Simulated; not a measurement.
# Calculations on C₂H₅BOS

### Relaxation

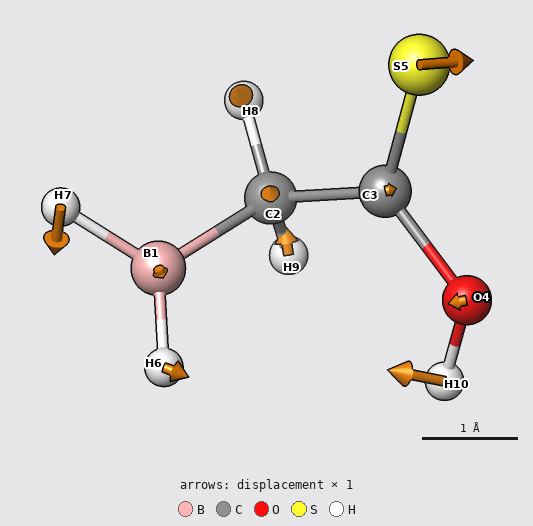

This is a relaxation of C2H5BOS. The starting structure is drawn; orange arrows show the displacements, at their true length. The two geometries are superimposed by the best rigid fit.

The picture is a ball-and-stick view, seen at a tilt.

The run was meant to prepare an end point of a later path (torsion) calculation, from a guessed geometry; whether the relaxed structure still is that end point isn't judged here.

Level of theory: RKS B3LYP/6-31G*.

The input:
```yaml
crystal:
  periodic: [false, false, false]
  atoms:
    - { symbol: B, position_ang: [-0.2624, 0.4434, 1.3516] }
    - { symbol: C, position_ang: [-0.7092, 0.0547, -0.1397] }
    - { symbol: C, position_ang: [0.4831, 0.0097, -1.0194] }
    - { symbol: O, position_ang: [1.4132, -1.1038, -1.0048] }
    - { symbol: S, position_ang: [0.9229, 1.2827, -1.9566] }
    - { symbol: H, position_ang: [0.4394, -0.1565, 1.9683] }
    - { symbol: H, position_ang: [-0.7485, 1.4662, 1.821] }
    - { symbol: H, position_ang: [-1.4063, 0.7969, -0.553] }
    - { symbol: H, position_ang: [-1.1773, -0.9278, -0.0655] }
    - { symbol: H, position_ang: [1.1283, -1.9168, -0.3989] }
basis:
  gaussian: { orbitals: "6-31G*" }
hamiltonian:
  xc: b3lyp
relax:
  f_tol: 0.015
  max_steps: 40
```

Run as
```bash
dft run input.yaml --threads 1 --pin off --max-ram 2048MiB --backend cpu --events-out ev --progress --plain --runs-dir out
```

What did the optimiser do to the structure, and how much energy did it gain?

Over 17 accepted moves (19 points after the start) the energy falls by 58.4 kJ/mol. The largest force component goes from 2.5 to 0.014 eV/Å. The line search rejected the trial steps at points 11, 12 of the run, counted from 0. The largest moves after the best rigid fit, 0.71 Å, are those of S5 and H10. By element the largest moves are S 0.71 Å, H 0.70 Å, C 0.22 Å, O 0.21 Å, B 0.15 Å. Among the contacts that change: C3–O4 1.451 → 1.345 Å, B1–H6 1.110 → 1.200 Å, O4–H10 1.053 → 0.975 Å, B1–C2 1.605 → 1.567 Å. Among the angles between lasting bonds that change: B1–C2–C3 109.6° → 118.1°, C2–C3–O4 122.2° → 115.5°, H8–C2–H9 111.2° → 105.3°. Among other motions, groups turn about B1–C2 by about 30°, C2–C3 by about 30°. Cost: 33 s on 1 thread of AMD EPYC 9R45 96-Core Processor (Zen 5) (shared host), peak memory 0.2 GiB.

### Relaxation

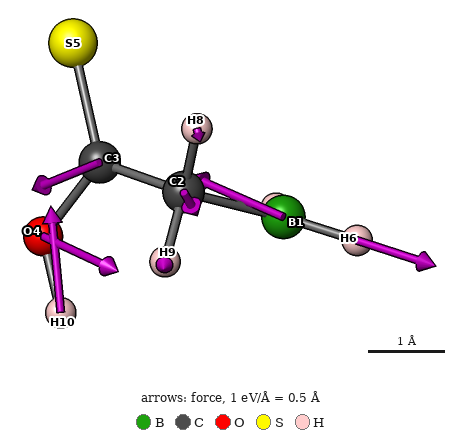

Starting geometry of C₂H₅BOS with the computed forces as purple arrows. Style: ball-and-stick. Shown at a tilt.

The run was meant to prepare an end point of a later path (torsion) calculation, from a guessed geometry; whether the relaxed structure still is that end point isn't judged here.

The calculation used RKS B3LYP/6-31G* in the program.

Input
```yaml
crystal:
  periodic: [false, false, false]
  atoms:
    - { symbol: B, position_ang: [-0.2624, 0.4434, 1.3516] }
    - { symbol: C, position_ang: [-0.7092, 0.0547, -0.1397] }
    - { symbol: C, position_ang: [-1.66106, 1.06859, -0.653] }
    - { symbol: O, position_ang: [-1.22563, 2.37147, -1.12001] }
    - { symbol: S, position_ang: [-3.28605, 0.85213, -0.58336] }
    - { symbol: H, position_ang: [0.4394, -0.1565, 1.9683] }
    - { symbol: H, position_ang: [-0.7485, 1.4662, 1.821] }
    - { symbol: H, position_ang: [-1.21116, -0.9226, -0.16329] }
    - { symbol: H, position_ang: [0.20617, 0.0425, -0.7329] }
    - { symbol: H, position_ang: [-0.18189, 2.50677, -1.15935] }
basis:
  gaussian: { orbitals: "6-31G*" }
hamiltonian:
  xc: b3lyp
relax:
  f_tol: 0.015
  max_steps: 40
```

Command:
```bash
dft run input.yaml --threads 1 --pin off --max-ram 2048MiB --backend cpu --events-out ev --progress --plain --runs-dir out
```

Q: Is this structure relaxed? If not, where do the atoms go?

A: It isn't relaxed: the largest force vector, on B1, is 3.24 eV/Å. The final displacements have little in common with the starting forces (cosine between the two patterns 0.16). After 16 accepted moves (18 points after the start) the energy has fallen by 14.7 kcal/mol. The largest force component goes from 2.7 to 0.013 eV/Å. The line search rejected the trial steps at points 8, 15 of the run, counted from 0. The atom that moves furthest after the best rigid fit is H7 (0.96 Å). Largest moves by element: H 0.96 Å, S 0.71 Å, O 0.24 Å, B 0.22 Å, C 0.15 Å. Among the contacts that change: C3–O4 1.451 → 1.345 Å, B1–H6 1.110 → 1.192 Å, O4–H10 1.053 → 0.975 Å, B1–C2 1.605 → 1.567 Å. Among the angles between lasting bonds that change: B1–C2–C3 109.6° → 118.0°, C2–C3–O4 122.2° → 115.5°, H8–C2–H9 111.2° → 105.3°. Among other motions, groups turn about B1–C2 by about 30°, C2–C3 by about 30°. Cost: 32 s on 1 thread of AMD EPYC 9R45 96-Core Processor (Zen 5) (shared host), peak memory 0.2 GiB.

### Path

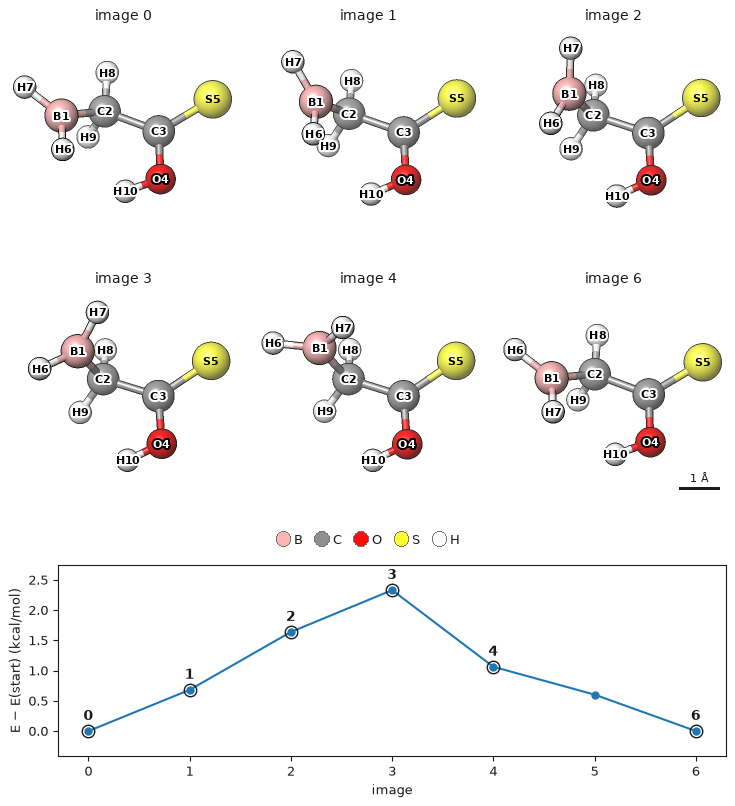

NEB run on C₂H₅BOS. Images are numbered from 0 (start) to 6 (end). The picture is a ball-and-stick view, seen at a tilt.

The calculation used an electronic-structure code, RKS B3LYP/6-31G*. Settings: 5 movable images; climbing image; force threshold 0.05 eV/Å; iteration limit 60; starting path through a guess of the saddle point.

Describe the mechanism and the energy profile.

Answer. The two ends have the same energy, and the highest point, image 3, lies 2.33 kcal/mol above the start. The motion is a rotation about the B1–C2 bond by about 180°. No bond forms or breaks between the ends. Bond angles that change up to the highest image, for instance: B1–C2–H9 101.1° → 113.1°, B1–C2–C3 118.1° → 109.8°. The band is converged. At the top, the vibrational analysis gives one imaginary mode (176i cm⁻¹), as a transition state must have.
